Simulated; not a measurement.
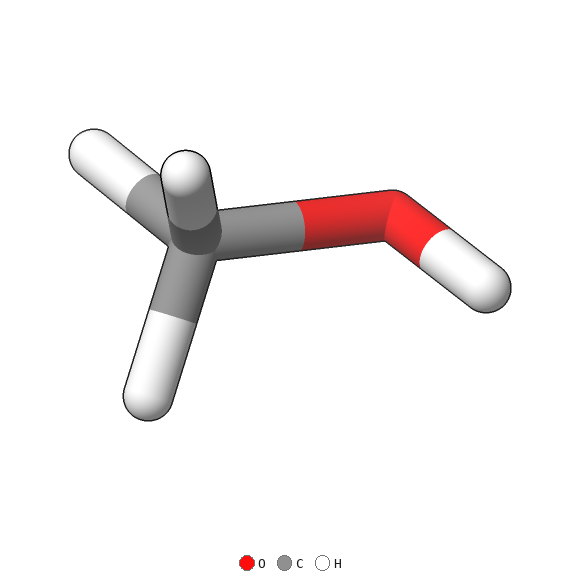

Rendered structure (stick style). Every bond is drawn as one stick, whatever its order.

The computed structure is the end point of a PBE0-D4/def2-TZVP optimisation.

Question: Give the formula.

Answer: CH4O, 6 atoms: 1 carbon, 4 hydrogen and 1 oxygen.

Question: How many atoms are distinct by symmetry?

Answer: 5: 1 O, 1 C, 1 H, 2 H, 1 H.

Question: Count the bonded pairs by element.

Answer: 3 C–H, 1 C–O, 1 O–H. Sticks follow a distance rule.

More results for the same structure follow; atom numbers are the same in all pictures, views and colours differ.

## Shape

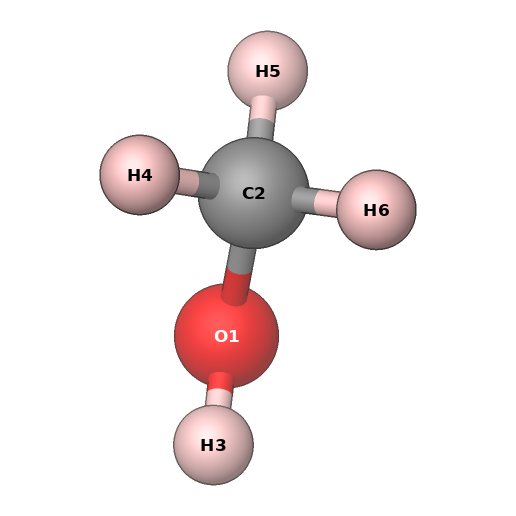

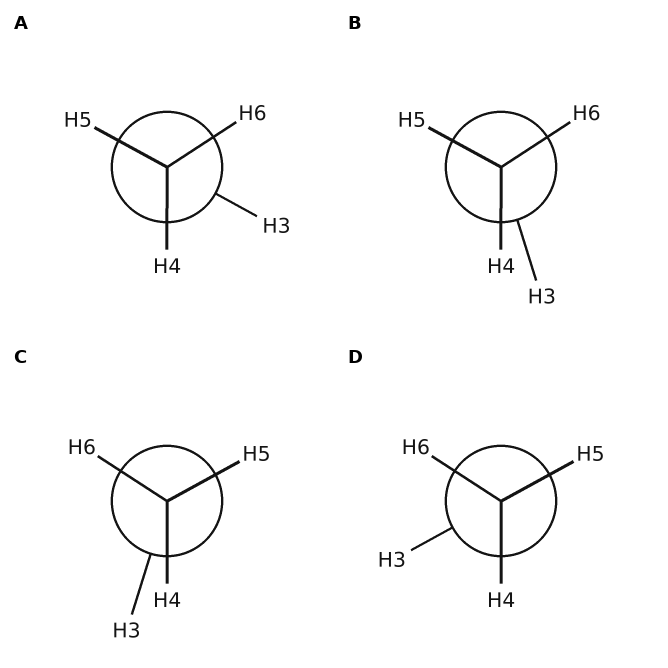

Atoms fade into the background with distance from the viewer. Bonds that would overlap in a projection are set slightly apart.

Question: Which Newman projection shows the view along C2–O1, with C2 in front?

Answer: A. The torsion angle H4–C2–O1–H3 is −61°, synclinal (gauche).

## Vibrations

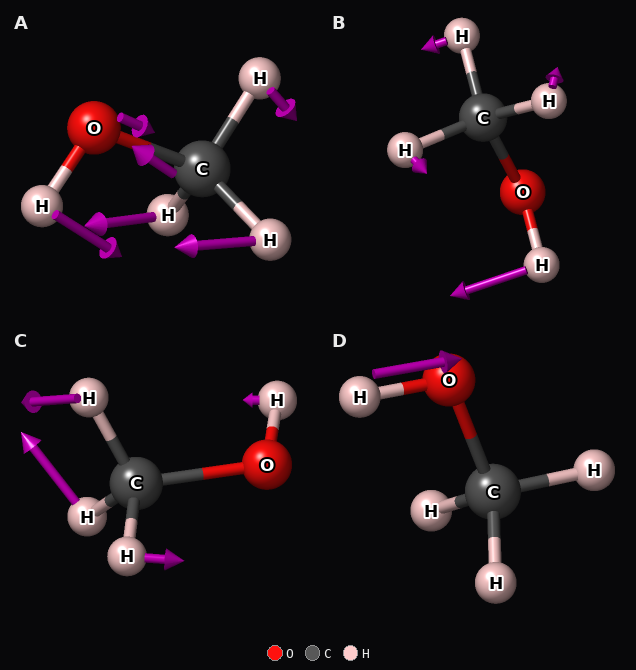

4 normal modes of one molecule or complex, as arrows. Harmonic vibrations computed with RKS PBE0-D4/def2-TZVP at a stationary point of the same level.

Question: Match the panels to the wavenumbers 306 cm⁻¹, 1108 cm⁻¹, 1505 cm⁻¹, 3880 cm⁻¹.

Answer: A: 1108 cm⁻¹
B: 306 cm⁻¹, a torsion or out-of-plane motion in which bond lengths and bond angles hardly change
C: 1505 cm⁻¹, H–C–H bending
D: 3880 cm⁻¹, O–H stretching

## Electronic properties

Properties computed with RKS PBE0-D4/def2-TZVPP.

Question: Estimate the HOMO–LUMO gap.

Answer: 8.99 eV.

Question: What is the HOMO energy (Kohn–Sham orbital)?

Answer: −7.89 eV.

## Dipole moment

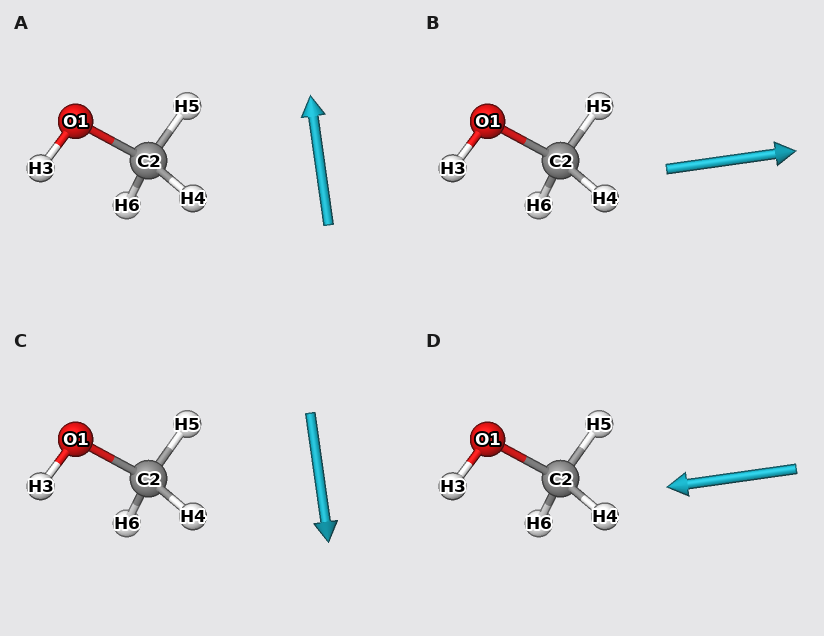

The same molecule four times, each with an arrow. Method: RKS PBE0-D4/def2-TZVP.

Question: Which arrow points along the dipole moment, from the negative to the positive end?

Answer: C. The dipole moment is 1.67 D; it points from the side of O1, H5 to the side of H4, H6 (the outermost atoms at the two ends).

## Charges

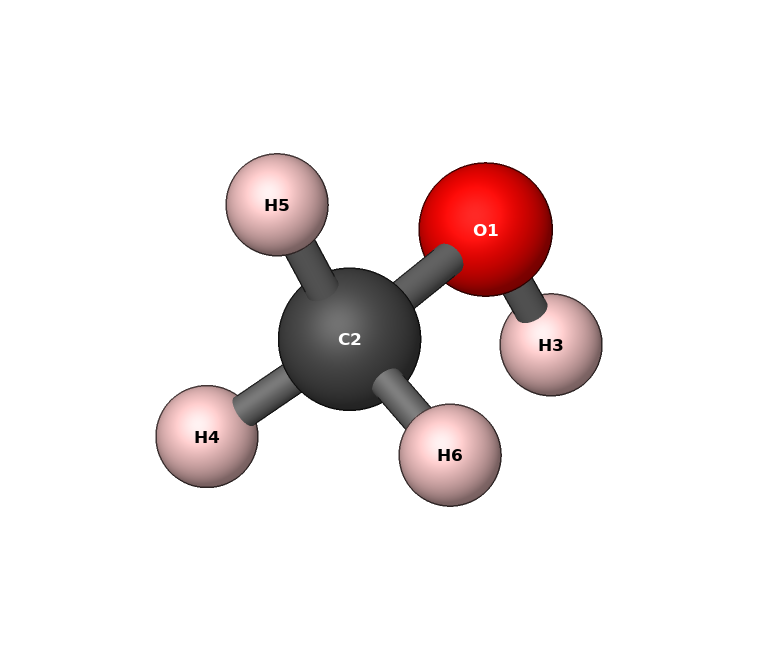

The questions are on Mulliken charges. Properties computed with RKS PBE0-D4/def2-TZVP.

Question: Which atom carries the highest charge (most positive or least negative)?

Answer: H3 (0.31 e).

Question: And the lowest?

Answer: O1 (−0.46 e).

Give the Mulliken charges atom by atom.

| atom | value (e) |
| --- | --- |
| O1 | −0.46 |
| C2 | −0.19 |
| H3 | 0.31 |
| H4 | 0.11 |
| H5 | 0.13 |
| H6 | 0.11 |

Mulliken values depend strongly on the basis set and can even reverse the polarity of a bond.

Wall time of the runs with 6 atoms in the input: PBE0-D4/def2-TZVPP, 0.7 s; PBE0-D4/def2-TZVP relaxation, 3.8 s; PBE0-D4/def2-TZVP vibrational analysis, 16 s. They ran on 4 threads of Arm Neoverse N1. Launch command: `dft run in.yaml --threads 4 --pin off --events-out ev --progress --plain --max-ram 9574MiB`. The times give a sense of scale, and aren't a controlled comparison. The hosts were shared, so the times are rough. The program was a development build.
